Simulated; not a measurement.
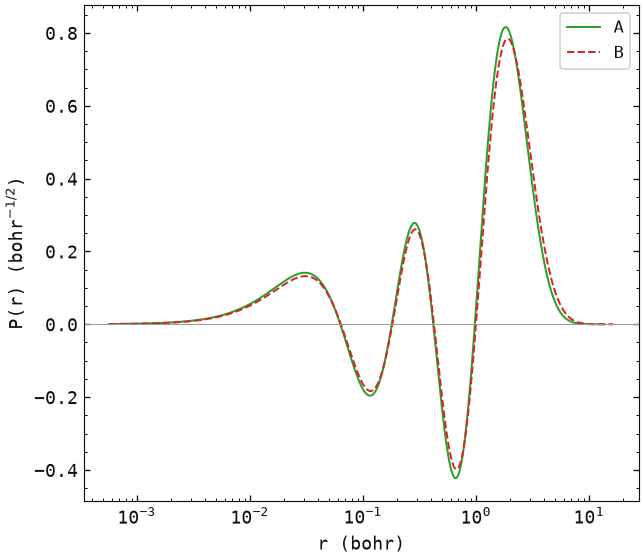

Two nuclei with the same 87 electrons, [Rn] 7s1, were computed: Ra⁺; Z = 87.25 with 87 electrons. Theory: scalar-relativistic Kohn-Sham, PBEsol, spin-unpolarised, spherical densities, point nucleus (computed with the in-house radial solver).

The plot shows P(r) = r R(r) of the 6p orbital in both runs (large components where relativistic).

### Assign A and B.

A is Ra⁺ (⟨r⟩ = 2.08 bohr, eigenvalue −22.2 eV); B is Z = 87.25 with 87 electrons (⟨r⟩ = 2.21 bohr, eigenvalue −14.6 eV). The larger nuclear charge pulls the orbital in.

Timing: of two timed runs behind this, the shorter took 0.23 s of wall time and the longer 0.24 s, on one thread (processor not recorded).
